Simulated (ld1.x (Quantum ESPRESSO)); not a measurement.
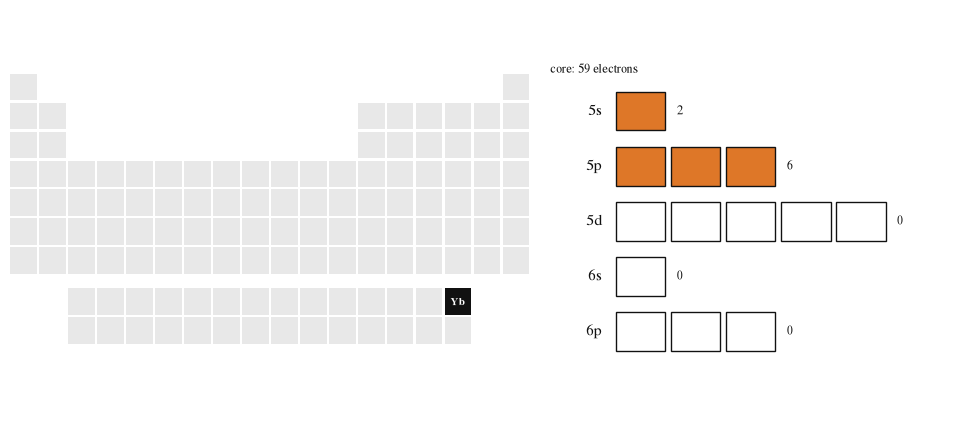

Left, the place of ytterbium in the periodic table; right, the valence shells of the reference configuration: a box for each of the 2l + 1 orbitals, shaded by the share of the shell that is filled, with the electron count at the right.

# Pseudopotential generation: Yb (part 1 of 2)

Ytterbium (Yb, Z = 70), core [Kr] 4d10 4f13, reference valence 5s2 5p6 5d0 6s0 6p0 (an ion of charge +3), valence charge 11. Computed at this level: RRKJ potential, BLYP, scalar-relativistic, made with ld1.x (Quantum ESPRESSO) 7.5.

The input:
```
 &input
   title='Yb', zed=70., rel=1, dft='BLYP', iswitch=3,
   config='[Xe] 4f13 5d0 6s0 6p0',
   nld=3, rlderiv=2.60, eminld=-8.0, emaxld=5.0, deld=0.04
 /
 &inputp
   pseudotype=2, tm=.false., rho0=0.02, lloc=2,
   nlcc=.true., rcore=1.60,
   file_pseudopw='Yb.UPF', file_wfcaegen='ae.wfc', file_wfcncgen='nc.wfc', file_beta='beta', file_chi='chi'
 /
3
5S  1  0   2.00   0.00  1.60  1.60  0.0
5P  2  1   6.00   0.00  2.40  2.40  0.0
5D  3  2   0.00   0.00  2.15  2.15  0.0
 &test
   configts(1)='5s2 5p6 5d0 6s0 6p0'
 /
```

Input of the test run:
```
 &input
   title='Yb', zed=70., rel=1, dft='BLYP', iswitch=2,
   config='[Xe] 4f13 5d0 6s0 6p0'
 /
 &test
   file_pseudo='Yb.UPF', nconf=8,
   configts(1)='5s2 5p6 5d0 6s0 6p0',
   configts(2)='5s2 5p6 5d1 6s2 6p0',
   configts(3)='5s2 5p6 5d1 6s1 6p0',
   configts(4)='5s2 5p6 5d1 6s0 6p0',
   configts(5)='5s2 5p6 5d0 6s2 6p1',
   configts(6)='5s2 5p6 5d2 6s0 6p0',
   configts(7)='5s2 5p6 5d2 6s1 6p0',
   configts(8)='5s2 5p6 5d1 6s0 6p1'
 /
```

Launched with:
```bash
ld1.x < Yb.in > Yb.out
```

The program's output:
```
     Program LD1 v.7.5
     --------------------------- All-electron run ----------------------------

     Yb
     scalar relativistic calculation

     atomic number is 70.00
     dft =BLYP   lsd =0 sic =0 latt =0  beta=0.20 tr2=1.0E-14
     Exchange-correlation= BLYP
                           (   1   3   1   3   0   0   0)
     mesh =1269 r(mesh) =  99.63413 a.u. xmin = -7.00 dx = 0.01250
     1 Ry =  13.60569312 eV, c = 137.03599908

     n l     nl                  e(Ry)          e(Ha)          e(eV)
     1 0     1S 1( 2.00)     -4504.4257     -2252.2128    -61285.8331
     2 0     2S 1( 2.00)      -765.2263      -382.6132    -10411.4344
     2 1     2P 1( 6.00)      -674.6814      -337.3407     -9179.5080
     3 0     3S 1( 2.00)      -174.4230       -87.2115     -2373.1455
     3 1     3P 1( 6.00)      -147.1368       -73.5684     -2001.8986
     4 0     4S 1( 2.00)       -36.3066       -18.1533      -493.9765
     4 1     4P 1( 6.00)       -27.3437       -13.6718      -372.0299
     3 2     3D 1(10.00)      -113.9275       -56.9637     -1550.0625
     5 0     5S 1( 2.00)        -6.2926        -3.1463       -85.6149
     5 1     5P 1( 6.00)        -4.1856        -2.0928       -56.9474
     4 2     4D 1(10.00)       -15.5521        -7.7760      -211.5967
     4 3     4F 1(13.00)        -2.6332        -1.3166       -35.8265
     5 2     5D 1( 0.00)        -1.8479        -0.9239       -25.1419
     6 0     6S 1( 0.00)        -1.8128        -0.9064       -24.6639
     6 1     6P 1( 0.00)        -1.3579        -0.6790       -18.4756

     final scf error:  7.7E-15 reached in  28 iterations

     Etot =  -28118.062808 Ry,  -14059.031404 Ha, -382565.733783 eV

     Ekin =   30648.281271 Ry,   15324.140636 Ha,  416991.109726 eV
     Encl =  -69055.088593 Ry,  -34527.544296 Ha, -939542.343972 eV
     Eh   =   10873.954428 Ry,    5436.977214 Ha,  147947.686977 eV
     Exc  =    -585.209915 Ry,    -292.604957 Ha,   -7962.186514 eV

     normalization and overlap integrals

     s(1S/1S) =  1.000000  <r> =   0.0197  <r2> =    0.0005  r(max) =   0.0123
     s(2S/2S) =  1.000000  <r> =   0.0833  <r2> =    0.0082  r(max) =   0.0708
     s(2P/2P) =  1.000000  <r> =   0.0741  <r2> =    0.0067  r(max) =   0.0572
     s(3S/3S) =  1.000000  <r> =   0.2167  <r2> =    0.0537  r(max) =   0.1997
     s(3P/3P) =  1.000000  <r> =   0.2162  <r2> =    0.0542  r(max) =   0.1972
     s(4S/4S) =  1.000000  <r> =   0.4875  <r2> =    0.2684  r(max) =   0.4557
     s(4P/4P) =  1.000000  <r> =   0.5177  <r2> =    0.3050  r(max) =   0.4731
     s(3D/3D) =  1.000000  <r> =   0.1961  <r2> =    0.0451  r(max) =   0.1595
     s(5S/5S) =  1.000000  <r> =   1.1859  <r2> =    1.5817  r(max) =   1.0661
     s(5P/5P) =  1.000000  <r> =   1.3927  <r2> =    2.1989  r(max) =   1.2080
     s(4D/4D) =  1.000000  <r> =   0.5587  <r2> =    0.3624  r(max) =   0.4912
     s(4F/4F) =  1.000000  <r> =   0.7328  <r2> =    0.7037  r(max) =   0.4790
     s(5D/5D) =  1.000000  <r> =   2.0761  <r2> =    4.9859  r(max) =   1.6930
     s(6S/6S) =  1.000000  <r> =   2.8986  <r2> =    9.3430  r(max) =   2.6886
     s(6P/6P) =  1.000000  <r> =   3.4509  <r2> =   13.2797  r(max) =   3.2027

     ------------------------ End of All-electron run ------------------------

     --------------------- Generating NC pseudopotential ---------------------

      Generating local pot.: lloc=2, matching radius rcloc =   2.1500

      Computing core charge for nlcc:

       r > 1.61 : true rho core
       r < 1.61 : rho core = a sin(br)/r    a=   1.89  b=   1.66

      Integrated core pseudo-charge :   2.47

      Wfc   5S  rcut= 1.610  Estimated cut-off energy=       20.27 Ry
      Using 4 Bessel functions for this wfc, rho(0) = 0.020
      This function has    0 nodes for 0 < r <    1.610

      Wfc   5P  rcut= 2.402  Estimated cut-off energy=       32.25 Ry
      This function has    0 nodes for 0 < r <    2.402

     ------------------- End of pseudopotential generation -------------------

     --------------------------- All-electron run ----------------------------

     Yb
     scalar relativistic calculation

     atomic number is 70.00
     dft =BLYP   lsd =0 sic =0 latt =0  beta=0.20 tr2=1.0E-14
     Exchange-correlation= BLYP
                           (   1   3   1   3   0   0   0)
     mesh =1269 r(mesh) =  99.63413 a.u. xmin = -7.00 dx = 0.01250
     1 Ry =  13.60569312 eV, c = 137.03599908

     n l     nl                  e(Ry)          e(Ha)          e(eV)
     1 0     1S 1( 2.00)     -4504.4257     -2252.2128    -61285.8331
     2 0     2S 1( 2.00)      -765.2263      -382.6132    -10411.4344
     2 1     2P 1( 6.00)      -674.6814      -337.3407     -9179.5080
     3 0     3S 1( 2.00)      -174.4230       -87.2115     -2373.1455
     3 1     3P 1( 6.00)      -147.1368       -73.5684     -2001.8986
     4 0     4S 1( 2.00)       -36.3066       -18.1533      -493.9765
     4 1     4P 1( 6.00)       -27.3437       -13.6718      -372.0299
     3 2     3D 1(10.00)      -113.9275       -56.9637     -1550.0625
     5 0     5S 1( 2.00)        -6.2926        -3.1463       -85.6149
     5 1     5P 1( 6.00)        -4.1856        -2.0928       -56.9474
     4 2     4D 1(10.00)       -15.5521        -7.7760      -211.5967
     4 3     4F 1(13.00)        -2.6332        -1.3166       -35.8265
     5 2     5D 1( 0.00)        -1.8479        -0.9239       -25.1419
     6 0     6S 1( 0.00)        -1.8128        -0.9064       -24.6639
     6 1     6P 1( 0.00)        -1.3579        -0.6790       -18.4756

     final scf error:  7.7E-15 reached in  28 iterations

     Etot =  -28118.062808 Ry,  -14059.031404 Ha, -382565.733783 eV

     Ekin =   30648.281271 Ry,   15324.140636 Ha,  416991.109726 eV
     Encl =  -69055.088593 Ry,  -34527.544296 Ha, -939542.343972 eV
     Eh   =   10873.954428 Ry,    5436.977214 Ha,  147947.686977 eV
     Exc  =    -585.209915 Ry,    -292.604957 Ha,   -7962.186514 eV

     normalization and overlap integrals

     s(1S/1S) =  1.000000  <r> =   0.0197  <r2> =    0.0005  r(max) =   0.0123
     s(2S/2S) =  1.000000  <r> =   0.0833  <r2> =    0.0082  r(max) =   0.0708
     s(2P/2P) =  1.000000  <r> =   0.0741  <r2> =    0.0067  r(max) =   0.0572
     s(3S/3S) =  1.000000  <r> =   0.2167  <r2> =    0.0537  r(max) =   0.1997
     s(3P/3P) =  1.000000  <r> =   0.2162  <r2> =    0.0542  r(max) =   0.1972
     s(4S/4S) =  1.000000  <r> =   0.4875  <r2> =    0.2684  r(max) =   0.4557
     s(4P/4P) =  1.000000  <r> =   0.5177  <r2> =    0.3050  r(max) =   0.4731
     s(3D/3D) =  1.000000  <r> =   0.1961  <r2> =    0.0451  r(max) =   0.1595
     s(5S/5S) =  1.000000  <r> =   1.1859  <r2> =    1.5817  r(max) =   1.0661
     s(5P/5P) =  1.000000  <r> =   1.3927  <r2> =    2.1989  r(max) =   1.2080
     s(4D/4D) =  1.000000  <r> =   0.5587  <r2> =    0.3624  r(max) =   0.4912
     s(4F/4F) =  1.000000  <r> =   0.7328  <r2> =    0.7037  r(max) =   0.4790
     s(5D/5D) =  1.000000  <r> =   2.0761  <r2> =    4.9859  r(max) =   1.6930
     s(6S/6S) =  1.000000  <r> =   2.8986  <r2> =    9.3430  r(max) =   2.6886
     s(6P/6P) =  1.000000  <r> =   3.4509  <r2> =   13.2797  r(max) =   3.2027

     ------------------------ End of All-electron run ------------------------

     Computing logarithmic derivative in   2.60589
     Message from routine run_pseudo:
     Warning: convergence not achieved

       Warning: n=2, l=0 expected 1 nodes, found 2
       Setting wfc to zero for this iteration
       (This warning will only be printed once per wavefunction)

     Computing logarithmic derivative in   2.60589
     Computing the partial wave expansion
     R is outside the sphere for l=    0 j= 0.00
     R is outside the sphere for l=    1 j= 0.00
       no projector for channel:   2

     ---------------------- Testing the pseudopotential ----------------------

     Yb
     scalar relativistic calculation

     atomic number is 70.00   valence charge is 11.00
     dft =BLYP   lsd =0 sic =0 latt =0  beta=0.20 tr2=1.0E-14
     mesh =1269 r(mesh) =  99.63413 xmin = -7.00 dx = 0.01250

     n l     nl             e AE (Ry)        e PS (Ry)    De AE-PS (Ry)
     1 0     5S   1( 2.00)       -6.29258       -6.29257       -0.00000
     2 1     5P   1( 6.00)       -4.18556       -4.18556       -0.00000
     3 2     5D   1( 0.00)       -1.84789       -1.84789        0.00000
     2 0     6S   1( 0.00)       -1.81277       -1.81277        0.00000
     3 1     6P   1( 0.00)       -1.35793       -1.53058        0.17264  !

     eps = 1.2E-12  iter =201

     Etot =  -28118.062808 Ry,  -14059.031404 Ha, -382565.733783 eV
     Etotps =   -81.076490 Ry,     -40.538245 Ha,   -1103.101846 eV

     Ekin =      21.611427 Ry,      10.805713 Ha,     294.038443 eV
     Encl =    -132.976194 Ry,     -66.488097 Ha,   -1809.233293 eV
     Ehrt =      43.241931 Ry,      21.620966 Ha,     588.336449 eV
     Ecxc =     -12.240414 Ry,      -6.120207 Ha,    -166.539315 eV
     (Ecc =      -1.934681 Ry,      -0.967340 Ha,     -26.322671 eV)
     Epseu=      -0.713240 Ry,      -0.356620 Ha,      -9.704131 eV

     ---------------------- End of pseudopotential test ----------------------
```

Output of the test run (extracts):
```
     ---------------------- Testing the pseudopotential ----------------------

     Yb
     scalar relativistic calculation

     atomic number is 70.00   valence charge is 11.00
     dft =BLYP   lsd =0 sic =0 latt =0  beta=0.20 tr2=1.0E-14
     mesh =1269 r(mesh) =  99.63413 xmin = -7.00 dx = 0.01250

     n l     nl             e AE (Ry)        e PS (Ry)    De AE-PS (Ry)
     1 0     5S   1( 2.00)       -6.29258       -6.29257       -0.00000
     2 1     5P   1( 6.00)       -4.18556       -4.18556       -0.00000
     3 2     5D   1( 0.00)       -1.84789       -1.84789        0.00000
     2 0     6S   1( 0.00)       -1.81277       -1.81277        0.00000
     3 1     6P   1( 0.00)       -1.35793       -1.53058        0.17264  !

     eps = 8.4E-15  iter = 75

     Etot =  -28118.062808 Ry,  -14059.031404 Ha, -382565.733783 eV
     Etotps =   -81.076490 Ry,     -40.538245 Ha,   -1103.101846 eV

     Ekin =      21.611427 Ry,      10.805713 Ha,     294.038443 eV
     Encl =    -132.976194 Ry,     -66.488097 Ha,   -1809.233293 eV
     Ehrt =      43.241931 Ry,      21.620966 Ha,     588.336449 eV
     Ecxc =     -12.240414 Ry,      -6.120207 Ha,    -166.539315 eV
     (Ecc =      -1.934681 Ry,      -0.967340 Ha,     -26.322671 eV)
     Epseu=      -0.713240 Ry,      -0.356620 Ha,      -9.704131 eV

     ---------------------- End of pseudopotential test ----------------------

     ---------------------- Testing the pseudopotential ----------------------

     Yb
     scalar relativistic calculation

     atomic number is 70.00   valence charge is 11.00
     dft =BLYP   lsd =0 sic =0 latt =0  beta=0.20 tr2=1.0E-14
     mesh =1269 r(mesh) =  99.63413 xmin = -7.00 dx = 0.01250

     n l     nl             e AE (Ry)        e PS (Ry)    De AE-PS (Ry)
     1 0     5S   1( 2.00)       -4.34474       -8.29398        3.94925  !
     2 1     5P   1( 6.00)       -2.26328       -2.47564        0.21235  !
     3 2     5D   1( 1.00)       -0.12729       -0.00000       -0.12729  !
     2 0     6S   1( 2.00)       -0.32664       -0.32664        0.00000
     3 1     6P   1( 0.00)       -0.08891       -0.08891        0.00000

     eps = 1.7E-02  iter =201

     Etot =  -28121.034411 Ry,  -14060.517205 Ha, -382606.164494 eV
     Etotps =   -34.263945 Ry,     -17.131972 Ha,    -466.184718 eV
     dEtot_ae =      -2.971602 Ry
     dEtot_ps =      46.812546 Ry,   Delta E=     -49.784148 Ry

     Ekin =     -23.680137 Ry,     -11.840069 Ha,    -322.184684 eV
     Encl =      -8.467759 Ry,      -4.233879 Ha,    -115.209726 eV
     Ehrt =       0.270130 Ry,       0.135065 Ha,       3.675312 eV
     Ecxc =      -2.386179 Ry,      -1.193090 Ha,     -32.465620 eV
     (Ecc =      -1.934681 Ry,      -0.967340 Ha,     -26.322671 eV)

     ---------------------- End of pseudopotential test ----------------------

     ---------------------- Testing the pseudopotential ----------------------

     Yb
     scalar relativistic calculation

     atomic number is 70.00   valence charge is 11.00
     dft =BLYP   lsd =0 sic =0 latt =0  beta=0.20 tr2=1.0E-14
     mesh =1269 r(mesh) =  99.63413 xmin = -7.00 dx = 0.01250

     n l     nl             e AE (Ry)        e PS (Ry)    De AE-PS (Ry)
     1 0     5S   1( 2.00)       -4.83916       -5.41238        0.57322  !
     2 1     5P   1( 6.00)       -2.75694       -3.32934        0.57240  !
     3 2     5D   1( 1.00)       -0.58123       -1.10747        0.52624  !
     2 0     6S   1( 1.00)       -0.74197       -0.74197        0.00000
     3 1     6P   1( 0.00)       -0.43841       -0.42299       -0.01542  !

     eps = 5.5E-15  iter = 51

     Etot =  -28120.505713 Ry,  -14060.252856 Ha, -382598.971190 eV
     Etotps =   -83.286860 Ry,     -41.643430 Ha,   -1133.175457 eV
     dEtot_ae =      -2.442904 Ry
     dEtot_ps =      -2.210370 Ry,   Delta E=      -0.232535 Ry

     Ekin =      22.649602 Ry,      11.324801 Ha,     308.163528 eV
     Encl =    -142.911377 Ry,     -71.455689 Ha,   -1944.408344 eV
     Ehrt =      50.670769 Ry,      25.335384 Ha,     689.410931 eV
     Ecxc =     -12.959118 Ry,      -6.479559 Ha,    -176.317789 eV
     (Ecc =      -1.934681 Ry,      -0.967340 Ha,     -26.322671 eV)
     Epseu=      -0.736734 Ry,      -0.368367 Ha,     -10.023783 eV

     ---------------------- End of pseudopotential test ----------------------

     ---------------------- Testing the pseudopotential ----------------------

     Yb
     scalar relativistic calculation

     atomic number is 70.00   valence charge is 11.00
     dft =BLYP   lsd =0 sic =0 latt =0  beta=0.20 tr2=1.0E-14
     mesh =1269 r(mesh) =  99.63413 xmin = -7.00 dx = 0.01250

     n l     nl             e AE (Ry)        e PS (Ry)    De AE-PS (Ry)
     1 0     5S   1( 2.00)       -5.42528       -5.41238       -0.01290  !
     2 1     5P   1( 6.00)       -3.33936       -3.32934       -0.01002  !
     3 2     5D   1( 1.00)       -1.11228       -1.10747       -0.00481
     2 0     6S   1( 0.00)       -1.21008       -1.21008        0.00000
     3 1     6P   1( 0.00)       -0.84193       -0.93354        0.09161  !

     eps = 9.1E-15  iter = 30

     Etot =  -28119.533652 Ry,  -14059.766826 Ha, -382585.745625 eV
     Etotps =   -82.544885 Ry,     -41.272443 Ha,   -1123.080376 eV
     dEtot_ae =      -1.470843 Ry
     dEtot_ps =      -1.468395 Ry,   Delta E=      -0.002448 Ry

     Ekin =      23.391576 Ry,      11.695788 Ha,     318.258609 eV
     Encl =    -142.911377 Ry,     -71.455689 Ha,   -1944.408344 eV
     Ehrt =      50.670769 Ry,      25.335384 Ha,     689.410931 eV
     Ecxc =     -12.959118 Ry,      -6.479559 Ha,    -176.317789 eV
     (Ecc =      -1.934681 Ry,      -0.967340 Ha,     -26.322671 eV)
     Epseu=      -0.736734 Ry,      -0.368367 Ha,     -10.023783 eV

     ---------------------- End of pseudopotential test ----------------------

     ---------------------- Testing the pseudopotential ----------------------

     Yb
     scalar relativistic calculation

     atomic number is 70.00   valence charge is 11.00
     dft =BLYP   lsd =0 sic =0 latt =0  beta=0.20 tr2=1.0E-14
     mesh =1269 r(mesh) =  99.63413 xmin = -7.00 dx = 0.01250

     n l     nl             e AE (Ry)        e PS (Ry)    De AE-PS (Ry)
     1 0     5S   1( 2.00)       -4.58172       -6.03155        1.44983  !
     2 1     5P   1( 6.00)       -2.48988       -3.92738        1.43750  !
     3 2     5D   1( 0.00)       -0.27848       -0.36202        0.08354  !
     2 0     6S   1( 2.00)       -0.42608       -0.42608        0.00000
     3 1     6P   1( 1.00)       -0.14659       -0.37925        0.23265  !

     eps = 3.1E-11  iter =201

     Etot =  -28120.951893 Ry,  -14060.475946 Ha, -382605.041782 eV
     Etotps =   -82.374813 Ry,     -41.187407 Ha,   -1120.766432 eV
     dEtot_ae =      -2.889085 Ry
     dEtot_ps =      -1.298323 Ry,   Delta E=      -1.590762 Ry

     Ekin =      21.253051 Ry,      10.626526 Ha,     289.162493 eV
     Encl =    -135.884889 Ry,     -67.942444 Ha,   -1848.808097 eV
     Ehrt =      45.413455 Ry,      22.706727 Ha,     617.881531 eV
     Ecxc =     -12.390488 Ry,      -6.195244 Ha,    -168.581171 eV
     (Ecc =      -1.934681 Ry,      -0.967340 Ha,     -26.322671 eV)
     Epseu=      -0.765943 Ry,      -0.382972 Ha,     -10.421188 eV

     ---------------------- End of pseudopotential test ----------------------

     ---------------------- Testing the pseudopotential ----------------------

     Yb
     scalar relativistic calculation

     atomic number is 70.00   valence charge is 11.00
     dft =BLYP   lsd =0 sic =0 latt =0  beta=0.20 tr2=1.0E-14
     mesh =1269 r(mesh) =  99.63413 xmin = -7.00 dx = 0.01250

     n l     nl             e AE (Ry)        e PS (Ry)    De AE-PS (Ry)
     1 0     5S   1( 2.00)       -4.70833       -4.68962       -0.01871  !
     2 1     5P   1( 6.00)       -2.63424       -2.62062       -0.01362  !
     3 2     5D   1( 2.00)       -0.50516       -0.50063       -0.00453
     2 0     6S   1( 0.00)       -0.69561       -0.69561        0.00000
     3 1     6P   1( 0.00)       -0.40974       -0.45476        0.04503  !

     eps = 8.4E-15  iter =154

     Etot =  -28120.329561 Ry,  -14060.164781 Ha, -382596.574528 eV
     Etotps =   -83.335730 Ry,     -41.667865 Ha,   -1133.840370 eV
     dEtot_ae =      -2.266753 Ry
     dEtot_ps =      -2.259240 Ry,   Delta E=      -0.007513 Ry

     Ekin =      24.491410 Ry,      12.245705 Ha,     333.222604 eV
     Encl =    -150.978971 Ry,     -75.489486 Ha,   -2054.173553 eV
     Ehrt =      57.400997 Ry,      28.700498 Ha,     780.980345 eV
     Ecxc =     -13.499501 Ry,      -6.749750 Ha,    -183.670065 eV
     (Ecc =      -1.934681 Ry,      -0.967340 Ha,     -26.322671 eV)
     Epseu=      -0.749664 Ry,      -0.374832 Ha,     -10.199700 eV

     ---------------------- End of pseudopotential test ----------------------

     ---------------------- Testing the pseudopotential ----------------------

     Yb
     scalar relativistic calculation

     atomic number is 70.00   valence charge is 11.00
     dft =BLYP   lsd =0 sic =0 latt =0  beta=0.20 tr2=1.0E-14
     mesh =1269 r(mesh) =  99.63413 xmin = -7.00 dx = 0.01250

     n l     nl             e AE (Ry)        e PS (Ry)    De AE-PS (Ry)
     1 0     5S   1( 2.00)       -4.26852       -0.16721       -4.10131  !
     2 1     5P   1( 6.00)       -2.19294       -0.02564       -2.16730  !
     3 2     5D   1( 2.00)       -0.09529       -0.00000       -0.09529  !
     2 0     6S   1( 1.00)       -0.31111       -0.09333       -0.21778  !
     3 1     6P   1( 0.00)       -0.08668       -0.08668        0.00000

     eps = 9.6E-02  iter =201

     Etot =  -28120.826263 Ry,  -14060.413131 Ha, -382603.332499 eV
     Etotps =    -3.410368 Ry,      -1.705184 Ha,     -46.400419 eV
     dEtot_ae =      -2.763455 Ry
     dEtot_ps =      77.666122 Ry,   Delta E=     -80.429577 Ry

     Ekin =      14.207498 Ry,       7.103749 Ha,     193.302856 eV
     Encl =     -15.793346 Ry,      -7.896673 Ha,    -214.879424 eV
     Ehrt =       1.003709 Ry,       0.501854 Ha,      13.656151 eV
     Ecxc =      -2.828228 Ry,      -1.414114 Ha,     -38.480003 eV
     (Ecc =      -1.934681 Ry,      -0.967340 Ha,     -26.322671 eV)

     ---------------------- End of pseudopotential test ----------------------

     ---------------------- Testing the pseudopotential ----------------------

     Yb
     scalar relativistic calculation

     atomic number is 70.00   valence charge is 11.00
     dft =BLYP   lsd =0 sic =0 latt =0  beta=0.20 tr2=1.0E-14
     mesh =1269 r(mesh) =  99.63413 xmin = -7.00 dx = 0.01250

     n l     nl             e AE (Ry)        e PS (Ry)    De AE-PS (Ry)
     1 0     5S   1( 2.00)       -4.94307       -4.85752       -0.08554  !
     2 1     5P   1( 6.00)       -2.85912       -2.78282       -0.07630  !
     3 2     5D   1( 1.00)       -0.66221       -0.61480       -0.04741  !
     2 0     6S   1( 0.00)       -0.80270       -0.80270        0.00000
     3 1     6P   1( 1.00)       -0.48603       -0.52128        0.03526  !

     eps = 2.3E-15  iter = 83

     Etot =  -28120.195815 Ry,  -14060.097907 Ha, -382594.754816 eV
     Etotps =   -83.266790 Ry,     -41.633395 Ha,   -1132.902399 eV
     dEtot_ae =      -2.133007 Ry
     dEtot_ps =      -2.190300 Ry,   Delta E=       0.057294 Ry

     Ekin =      24.107510 Ry,      12.053755 Ha,     327.999379 eV
     Encl =    -149.106775 Ry,     -74.553388 Ha,   -2028.701025 eV
     Ehrt =      55.831138 Ry,      27.915569 Ha,     759.621334 eV
     Ecxc =     -13.286903 Ry,      -6.643451 Ha,    -180.777521 eV
     (Ecc =      -1.934681 Ry,      -0.967340 Ha,     -26.322671 eV)
     Epseu=      -0.811761 Ry,      -0.405880 Ha,     -11.044565 eV

     ---------------------- End of pseudopotential test ----------------------
```

(Continued in part 2.) Outcome of the run: generated, with a ghost state; ld1.x warns of wrong node counts.

Timing: the run behind this took 7.9 s of wall time on one thread (processor not recorded).
